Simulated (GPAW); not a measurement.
## Run report: CH₆Al (charge −1), property calculation

- system: CH₆Al, charge −1, SMILES [CH3][AlH3-]
- method: PBE/dz(dzp), dispersion D3(BJ), scalar-relativistic datasets + spin-orbit (GPAW 26.7.0)

The atoms were displaced at random from an optimised geometry.

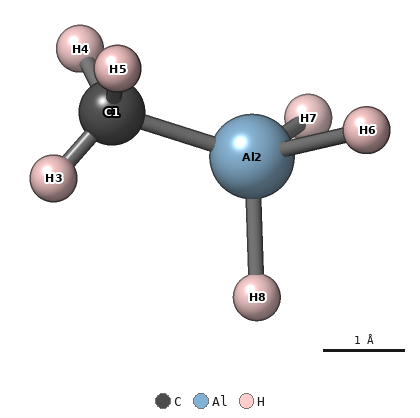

Fig. 1: The input geometry (ball-and-stick view, seen at a tilt; atoms are numbered from 1 in the order of the input). Sticks mark near contacts. Bond lengths as drawn: Al–C 1.89 Å, Al–H 1.67 to 1.85 Å and C–H 1.12 to 1.26 Å.

## Input (ch6al.py)
```python
from ase import Atoms
from ase.calculators.mixing import SumCalculator
from dftd3.ase import DFTD3
from gpaw import GPAW
from gpaw.spinorbit import soc_eigenstates

# Set up the molecule
system = Atoms(["C", "Al", "H", "H", "H", "H", "H", "H"],
    positions=[[ -0.142472,   0.093235,  -1.075401],
               [  0.218611,  -0.042183,   0.776235],
               [ -0.608487,  -0.812869,  -1.541788],
               [  0.920169,   0.441625,  -1.649044],
               [ -0.976821,   0.910893,  -1.209106],
               [ -0.700043,   0.999482,   2.000121],
               [  1.765302,   0.184645,   1.366913],
               [ -0.201158,  -1.652939,   1.345042]])
system.set_cell([16.0, 16.0, 16.0])
system.center()

# GPAW settings
calc = GPAW(mode="lcao",
            h=0.2,
            maxiter=120,
            charge=-1,
            xc="PBE",
            symmetry="off",
            basis="dz(dzp)",
            poissonsolver={"name": "MomentCorrectionPoissonSolver", "poissonsolver": "fast", "moment_corrections": 9},
            txt="-")
system.calc = SumCalculator([DFTD3(method="PBE", damping="d3bj"), calc])

energy = system.get_potential_energy()
print(f"Energy = {energy:.5f} eV")
forces = system.get_forces()
print("Forces (eV/Ang)")
for symbol, f in zip(system.symbols, forces):
    print(f'{symbol:2} {f[0]:9.4f} {f[1]:9.4f} {f[2]:9.4f}')

soc = soc_eigenstates(calc)
soc_levels = soc.eigenvalues()[0]
print("Levels with spin-orbit coupling (eV):")
print(soc_levels.round(3))
```

Hardware: 1 thread of Arm Neoverse V1, 24 GiB of memory available, shared host.

Launch command:
```bash
OMP_NUM_THREADS=1 python ch6al.py
```

## Output
```
__  _  _
 | _ |_)|_||  |
 |__||  | ||/\| - 26.7.0

units:  Angstrom and eV
cores:  1
OpenMP: False

Versions:
  Python: 3.12.14
  ASE:    3.29.0
  Numpy:  2.5.5
  Scipy:  1.18.1
  Libxc:  7.0.0

        _gpaw.cpython-312-aarch64-linux-gnu.so

Input parameters:
  mode=LCAO(),
  basis={'default': 'dz(dzp)'},
  charge=-1,
  h=0.2,
  maxiter=120,
  poissonsolver=PoissonSolver(name='MomentCorrectionPoissonSolver', poissonsolver='fast', moment_corrections=9),
  symmetry=Symmetry(point_group=False, time_reversal=False),
  xc=XC(name='PBE')
           .--------------------------------------.
          /|                                      |
         / |                                      |
        /  |                                      |
       /   |                                      |
      /    |                                      |
     /     |                                      |
    /      |                                      |
   /       |                                      |
  /        |                                      |
 *         |                                      |
 |         |                                      |
 |         |            H                         |
 |         |                 H                    |
 |         |           H Al                       |
 |         |                                      |
 |         |           HC                         |
 |         |           H   H                      |
 |         |                                      |
 |         |                                      |
 |         .--------------------------------------.
 |        /                                      /
 |       /                                      /
 |      /                                      /
 |     /                                      /
 |    /                                      /
 |   /                                      /
 |  /                                      /
 | /                                      /
 |/                                      /
 *--------------------------------------*

Atoms  # Å, Bohr magnetons
|   | symbol |        x |        y |        z |    initial magnetic moments |
|---|--------|----------|----------|----------|-----------------------------|
| 0 |      C | 7.463287 | 8.419963 | 6.749060 | ( 0.0000,  0.0000,  0.0000) |
| 1 |     Al | 7.824370 | 8.284546 | 8.600696 | ( 0.0000,  0.0000,  0.0000) |
| 2 |      H | 6.997272 | 7.513859 | 6.282673 | ( 0.0000,  0.0000,  0.0000) |
| 3 |      H | 8.525928 | 8.768353 | 6.175418 | ( 0.0000,  0.0000,  0.0000) |
| 4 |      H | 6.628938 | 9.237621 | 6.615355 | ( 0.0000,  0.0000,  0.0000) |
| 5 |      H | 6.905716 | 9.326211 | 9.824582 | ( 0.0000,  0.0000,  0.0000) |
| 6 |      H | 9.371061 | 8.511373 | 9.191375 | ( 0.0000,  0.0000,  0.0000) |
| 7 |      H | 7.404601 | 6.673789 | 9.169503 | ( 0.0000,  0.0000,  0.0000) |

Unit cell  # Å
| periodic |         x |         y |         z |   lengths |    angles |
|----------|-----------|-----------|-----------|-----------|-----------|
|       no | 16.000000 |  0.000000 |  0.000000 | 16.000000 | 90.000000 |
|       no |  0.000000 | 16.000000 |  0.000000 | 16.000000 | 90.000000 |
|       no |  0.000000 |  0.000000 | 16.000000 | 16.000000 | 90.000000 |

Number of symmetries: 1
Symmetry operations  # r_c * U_cc + t_c -> r_c
|   | kind |            matrix            |
|---|------|------------------------------|
| 0 |  E   |  1, 0, 0,  0, 1, 0,  0, 0, 1 |

BZ-sampling:
  Number of BZ points: 1
  Number of IBZ points: 1

  Monkhorst-Pack size: [1, 1, 1]
  Monkhorst-Pack shift: [0, 0, 0]

K-points  # in reciprocal-cell coordinates
|   |                                coordinates |     weight |
|---|--------------------------------------------|------------|
| 0 | (  0.00000000,   0.00000000,   0.00000000) | 1.00000000 |

basis functions: 28
Spin-components: 1 (collinear spins)
Bands:           13
Projectors:      28
Spin-degeneracy: 2
Datatype:        <class 'float'>

  Storage: CPU
  Wave functions: 2_912 bytes (2_912 per core)

Parallelization:
  kpt:    1
  domain: 1
  band:   1

Density:
  Valence electrons: 13.0
  Components: 1
  Grid points: [80 80 80]
  Charge: -1.0  # |e|

Potential:
  Grid points: [80 80 80]

species:
  C:
    name:    Carbon
    Z:       6.0
    valence: 4
    core:    2
    charge:  0.0  # [|e|]
    file:    C.PBE.gz
    compensation charges:
      type: gauss
      rc: 0.20  # [Å]
      lmax: 2
    cutoffs:
      filter: 1.14  # [Å]
      core: 1.14  # [Å]
    projectors
    | kind |    occ | energy [eV] | rcut [Å] |
    |------|--------|-------------|----------|
    |   2s |  2.000 |     -13.751 |    0.635 |
    |   2p |  2.000 |      -5.284 |    0.635 |
    |    s |        |      13.461 |    0.635 |
    |    p |        |      21.927 |    0.635 |
    |    d |        |       0.000 |    0.635 |

    LCAO basis set for C:
      Name: dz(dzp)
      File: C.dzp.basis.gz
      Number of radial functions: 4
      Number of spherical harmonics: 8
        l=0, rc=5.5469 Bohr: 2s-sz confined orbital
        l=1, rc=6.6719 Bohr: 2p-sz confined orbital
        l=0, rc=3.0312 Bohr: 2s-dz split-valence wave
        l=1, rc=3.7500 Bohr: 2p-dz split-valence wave
      Number of RI-basis functions 0

  Al:
    name:    Aluminium
    Z:       13.0
    valence: 3
    core:    10
    charge:  0.0  # [|e|]
    file:    Al.PBE.gz
    compensation charges:
      type: gauss
      rc: 0.34  # [Å]
      lmax: 2
    cutoffs:
      filter: 1.91  # [Å]
      core: 2.36  # [Å]
    projectors
    | kind |    occ | energy [eV] | rcut [Å] |
    |------|--------|-------------|----------|
    |   3s |  2.000 |      -7.753 |    1.085 |
    |   3p |  1.000 |      -2.712 |    1.085 |
    |    s |        |      19.459 |    1.085 |
    |    p |        |      24.499 |    1.085 |
    |    d |        |       0.000 |    1.085 |

    LCAO basis set for Al:
      Name: dz(dzp)
      File: Al.dzp.basis.gz
      Number of radial functions: 4
      Number of spherical harmonics: 8
        l=0, rc=7.8750 Bohr: 3s-sz confined orbital
        l=1, rc=10.4219 Bohr: 3p-sz confined orbital
        l=0, rc=4.6094 Bohr: 3s-dz split-valence wave
        l=1, rc=6.2812 Bohr: 3p-dz split-valence wave
      Number of RI-basis functions 0

  H:
    name:    Hydrogen
    Z:       1.0
    valence: 1
    core:    0
    charge:  0.0  # [|e|]
    file:    H.PBE.gz
    compensation charges:
      type: gauss
      rc: 0.15  # [Å]
      lmax: 2
    cutoffs:
      filter: 0.85  # [Å]
      core: 0.53  # [Å]
    projectors
    | kind |    occ | energy [eV] | rcut [Å] |
    |------|--------|-------------|----------|
    |   1s |  1.000 |      -6.494 |    0.476 |
    |    s |        |      20.717 |    0.476 |
    |    p |        |       0.000 |    0.476 |

    LCAO basis set for H:
      Name: dz(dzp)
      File: H.dzp.basis.gz
      Number of radial functions: 2
      Number of spherical harmonics: 2
        l=0, rc=6.4219 Bohr: 1s-sz confined orbital
        l=0, rc=3.6094 Bohr: 1s-dz split-valence wave
      Number of RI-basis functions 0

Reference energy: -7705.992354  # eV

eigensolver:
  <gpaw.new.lcao.eigensolver.LCAOEigensolver object at 0xf934a80390a0>
density mixing:
  MSR1-Mixer
  Pratt-step length: 0.05
  Maximum mixing coefficient: 0.75
  Old densities: 10
  SVD Regularization: 0.005
  Good broyden scale: 1.0
  Trust region scale: 1.0
  Backstep threshold: 4.0
  History deletion threshold: 6.0
  Fourier metric: weight=20.0, sigma=0.015

occupation numbers:
  # Zero width

FastPoissonSolver using
    Stencil: 6*3+1=19 point O(h^6) finite-difference Laplacian
    FFT axes: []
    FST axes: [np.int64(0), np.int64(1), np.int64(2)]

    1 moment corrections:
      [center] range(0, 9)
xc functional:
  name: PBE with 2 nearest neighbor stencil
interpolation: tri-quintic # 5. degree polynomial

           .--------------------------------------.
          /|                                      |
         / |                                      |
        /  |                                      |
       /   |                                      |
      /    |                                      |
     /     |                                      |
    /      |                                      |
   /       |                                      |
  /        |                                      |
 *         |                                      |
 |         |                                      |
 |         |            H                         |
 |         |                 H                    |
 |         |           H Al                       |
 |         |                                      |
 |         |           HC                         |
 |         |           H   H                      |
 |         |                                      |
 |         |                                      |
 |         .--------------------------------------.
 |        /                                      /
 |       /                                      /
 |      /                                      /
 |     /                                      /
 |    /                                      /
 |   /                                      /
 |  /                                      /
 | /                                      /
 |/                                      /
 *--------------------------------------*

Atoms  # Å, Bohr magnetons
|   | symbol |        x |        y |        z |    initial magnetic moments |
|---|--------|----------|----------|----------|-----------------------------|
| 0 |      C | 7.463287 | 8.419963 | 6.749060 | ( 0.0000,  0.0000,  0.0000) |
| 1 |     Al | 7.824370 | 8.284546 | 8.600696 | ( 0.0000,  0.0000,  0.0000) |
| 2 |      H | 6.997272 | 7.513859 | 6.282673 | ( 0.0000,  0.0000,  0.0000) |
| 3 |      H | 8.525928 | 8.768353 | 6.175418 | ( 0.0000,  0.0000,  0.0000) |
| 4 |      H | 6.628938 | 9.237621 | 6.615355 | ( 0.0000,  0.0000,  0.0000) |
| 5 |      H | 6.905716 | 9.326211 | 9.824582 | ( 0.0000,  0.0000,  0.0000) |
| 6 |      H | 9.371061 | 8.511373 | 9.191375 | ( 0.0000,  0.0000,  0.0000) |
| 7 |      H | 7.404601 | 6.673789 | 9.169503 | ( 0.0000,  0.0000,  0.0000) |

Unit cell  # Å
| periodic |         x |         y |         z |   lengths |    angles |
|----------|-----------|-----------|-----------|-----------|-----------|
|       no | 16.000000 |  0.000000 |  0.000000 | 16.000000 | 90.000000 |
|       no |  0.000000 | 16.000000 |  0.000000 | 16.000000 | 90.000000 |
|       no |  0.000000 |  0.000000 | 16.000000 | 16.000000 | 90.000000 |

Number of symmetries: 1
Symmetry operations  # r_c * U_cc + t_c -> r_c
|   | kind |            matrix            |
|---|------|------------------------------|
| 0 |  E   |  1, 0, 0,  0, 1, 0,  0, 0, 1 |

BZ-sampling:
  Number of BZ points: 1
  Number of IBZ points: 1

  Monkhorst-Pack size: [1, 1, 1]
  Monkhorst-Pack shift: [0, 0, 0]

K-points  # in reciprocal-cell coordinates
|   |                                coordinates |     weight |
|---|--------------------------------------------|------------|
| 0 | (  0.00000000,   0.00000000,   0.00000000) | 1.00000000 |

basis functions: 28
Spin-components: 1 (collinear spins)
Bands:           13
Projectors:      28
Spin-degeneracy: 2
Datatype:        <class 'float'>

  Storage: CPU
  Wave functions: 2_912 bytes (2_912 per core)

Parallelization:
  kpt:    1
  domain: 1
  band:   1

Density:
  Valence electrons: 13.0
  Components: 1
  Grid points: [80 80 80]
  Charge: -1.0  # |e|

Potential:
  Grid points: [80 80 80]

species:
  C:
    name:    Carbon
    Z:       6.0
    valence: 4
    core:    2
    charge:  0.0  # [|e|]
    file:    C.PBE.gz
    compensation charges:
      type: gauss
      rc: 0.20  # [Å]
      lmax: 2
    cutoffs:
      filter: 1.14  # [Å]
      core: 1.14  # [Å]
    projectors
    | kind |    occ | energy [eV] | rcut [Å] |
    |------|--------|-------------|----------|
    |   2s |  2.000 |     -13.751 |    0.635 |
    |   2p |  2.000 |      -5.284 |    0.635 |
    |    s |        |      13.461 |    0.635 |
    |    p |        |      21.927 |    0.635 |
    |    d |        |       0.000 |    0.635 |

    LCAO basis set for C:
      Name: dz(dzp)
      File: C.dzp.basis.gz
      Number of radial functions: 4
      Number of spherical harmonics: 8
        l=0, rc=5.5469 Bohr: 2s-sz confined orbital
        l=1, rc=6.6719 Bohr: 2p-sz confined orbital
        l=0, rc=3.0312 Bohr: 2s-dz split-valence wave
        l=1, rc=3.7500 Bohr: 2p-dz split-valence wave
      Number of RI-basis functions 0

  Al:
    name:    Aluminium
    Z:       13.0
    valence: 3
    core:    10
    charge:  0.0  # [|e|]
    file:    Al.PBE.gz
    compensation charges:
      type: gauss
      rc: 0.34  # [Å]
      lmax: 2
    cutoffs:
      filter: 1.91  # [Å]
      core: 2.36  # [Å]
    projectors
    | kind |    occ | energy [eV] | rcut [Å] |
    |------|--------|-------------|----------|
    |   3s |  2.000 |      -7.753 |    1.085 |
    |   3p |  1.000 |      -2.712 |    1.085 |
    |    s |        |      19.459 |    1.085 |
    |    p |        |      24.499 |    1.085 |
    |    d |        |       0.000 |    1.085 |

    LCAO basis set for Al:
      Name: dz(dzp)
      File: Al.dzp.basis.gz
      Number of radial functions: 4
      Number of spherical harmonics: 8
        l=0, rc=7.8750 Bohr: 3s-sz confined orbital
        l=1, rc=10.4219 Bohr: 3p-sz confined orbital
        l=0, rc=4.6094 Bohr: 3s-dz split-valence wave
        l=1, rc=6.2812 Bohr: 3p-dz split-valence wave
      Number of RI-basis functions 0

  H:
    name:    Hydrogen
    Z:       1.0
    valence: 1
    core:    0
    charge:  0.0  # [|e|]
    file:    H.PBE.gz
    compensation charges:
      type: gauss
      rc: 0.15  # [Å]
      lmax: 2
    cutoffs:
      filter: 0.85  # [Å]
      core: 0.53  # [Å]
    projectors
    | kind |    occ | energy [eV] | rcut [Å] |
    |------|--------|-------------|----------|
    |   1s |  1.000 |      -6.494 |    0.476 |
    |    s |        |      20.717 |    0.476 |
    |    p |        |       0.000 |    0.476 |

    LCAO basis set for H:
      Name: dz(dzp)
      File: H.dzp.basis.gz
      Number of radial functions: 2
      Number of spherical harmonics: 2
        l=0, rc=6.4219 Bohr: 1s-sz confined orbital
        l=0, rc=3.6094 Bohr: 1s-dz split-valence wave
      Number of RI-basis functions 0

Reference energy: -7705.992354  # eV

eigensolver:
  <gpaw.new.lcao.eigensolver.LCAOEigensolver object at 0xf934a80c5c70>
density mixing:
  MSR1-Mixer
  Pratt-step length: 0.05
  Maximum mixing coefficient: 0.75
  Old densities: 10
  SVD Regularization: 0.005
  Good broyden scale: 1.0
  Trust region scale: 1.0
  Backstep threshold: 4.0
  History deletion threshold: 6.0
  Fourier metric: weight=20.0, sigma=0.015

occupation numbers:
  # Zero width

FastPoissonSolver using
    Stencil: 6*3+1=19 point O(h^6) finite-difference Laplacian
    FFT axes: []
    FST axes: [np.int64(0), np.int64(1), np.int64(2)]

    1 moment corrections:
      [center] range(0, 9)
xc functional:
  name: PBE with 2 nearest neighbor stencil
interpolation: tri-quintic # 5. degree polynomial

Initialization done in: 24.238 s

convergence criteria:
- Maximum [total energy] change in last 3 cyles: 0.0005 eV / valence electron
- Maximum integral of absolute [dens]ity change: 0.0001 electrons / valence electron
- Maximum integral of absolute [eigenst]ate change: 4e-08 eV^2 / valence electron
maximum number of iterations: 120

SCF iterations
|iter     |     time |      energy | eigst |  dens |
|---------|----------|-------------|-------|-------|
|iter:   1| 00:00:24 |  -32.805356 |      c|       |
|iter:   2| 00:00:26 |  -32.616569 |      c| -0.67 |
|iter:   3| 00:00:27 |  -31.658420 |      c| -0.71 |
|iter:   4| 00:00:28 |  -31.653811 |      c| -1.37 |
|iter:   5| 00:00:30 |  -31.654366c|      c| -1.77 |
|iter:   6| 00:00:31 |  -31.654359c|      c| -2.80 |
|iter:   7| 00:00:32 |  -31.654358c|      c| -3.59 |
|iter:   8| 00:00:34 |  -31.654358c|      c| -4.31c|

Converged in 8 steps
SCF loop duration: 9.320 s (1.165 s/step)
Energy contributions relative to reference atoms: (reference = -7705.992354)

Energy contributions:
  Kinetic:          27.815273
  Coulomb:         -27.539372
  Zero:              0.054872
  External:          0.000000
  Xc:              -31.985132
  Entropy:           0.000000
  Spinorbit:         0.000000
  ----------------------------
  Free energy:     -31.654358
  Extrapolated:    -31.654358

dipole moment: (-7.778688, -8.200229, -8.970066)  # |e|*Ang

Fermi level: 2.551
Eigenvalues  # (at kpt = [0.000, 0.000, 0.000])
| band index |      eig [eV] | occ [0-2] |
|------------|---------------|-----------|
|          0 |       -11.560 |     2.000 |
|          1 |        -4.887 |     2.000 |
|          2 |        -4.578 |     2.000 |
|          3 |        -3.977 |     2.000 |
|          4 |        -1.477 |     2.000 |
|          5 |        -0.498 |     2.000 |
|          6 |        -0.271 |     2.000 |
|          7 |         5.374 |     0.000 |
|          8 |         6.398 |     0.000 |
|          9 |         6.745 |     0.000 |
|         10 |         7.206 |     0.000 |
|         11 |         7.665 |     0.000 |
|         12 |         7.869 |     0.000 |

Gap: 5.646 eV
Transition (v -> c):
  (s=0, k=0, n=6, [0.00, 0.00, 0.00]) -> (s=0, k=0, n=7, [0.00, 0.00, 0.00])
No difference between direct/indirect transitions
vacuum-level: 0.000  # V
Energy = -31.75614 eV

Forces  # eV/Ang
|        x |        y |        z |
|----------|----------|----------|
|  0.58275 |  2.11455 | -2.75429 |  # C    0
| -0.16522 | -0.77291 |  4.06813 |  # Al   1
|  0.47071 | -0.03986 | -0.14394 |  # H    2
| -2.70416 | -0.79059 |  0.80895 |  # H    3
|  1.25603 | -0.64544 | -0.25945 |  # H    4
|  0.35045 | -0.42787 | -1.03446 |  # H    5
|  0.08915 |  0.06506 | -0.39045 |  # H    6
|  0.12276 |  0.49767 | -0.29143 |  # H    7

Force computation time: 0.112  # s
Forces (eV/Ang)
C     0.5794    2.1111   -2.7442
Al   -0.1566   -0.7783    4.0494
H     0.4716   -0.0396   -0.1407
H    -2.6990   -0.7893    0.8093
H     1.2562   -0.6453   -0.2565
H     0.3430   -0.4199   -1.0272
H     0.0859    0.0648   -0.3936
H     0.1219    0.4972   -0.2934
Levels with spin-orbit coupling (eV):
[-11.56  -11.56   -4.887  -4.887  -4.578  -4.578  -3.977  -3.977  -1.477
  -1.477  -0.498  -0.498  -0.271  -0.271   5.374   5.374   6.398   6.398
   6.745   6.745   7.206   7.206   7.665   7.665   7.869   7.869]
```

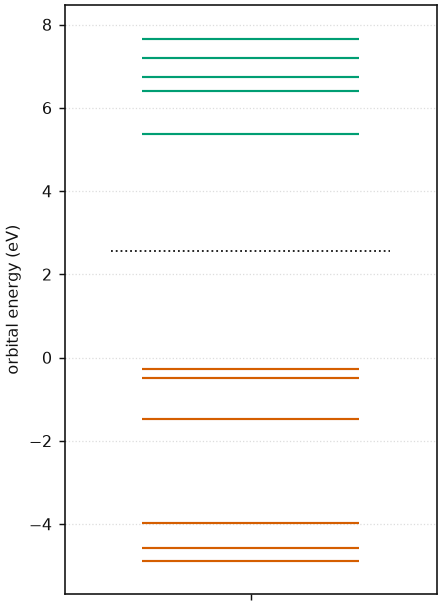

Fig. 2: Orbital energies near the frontier; the dotted line parts filled from empty levels, and levels within 0.02 eV of each other stand side by side. Highest filled −0.27 eV, lowest empty 5.37 eV, 5.64 eV apart.

## Summary

| quantity | value |
| --- | --- |
| outcome | converged |
| energy relative to the program's reference atoms | −31.7561 eV |
| dispersion energy | −0.003740 hartree |
| basis functions | 28 |
| largest force | 4.127 eV/Å |
| HOMO | −0.27 eV |
| LUMO | 5.37 eV |
| wall time | 34 s |
| peak memory | 1.6 GiB |
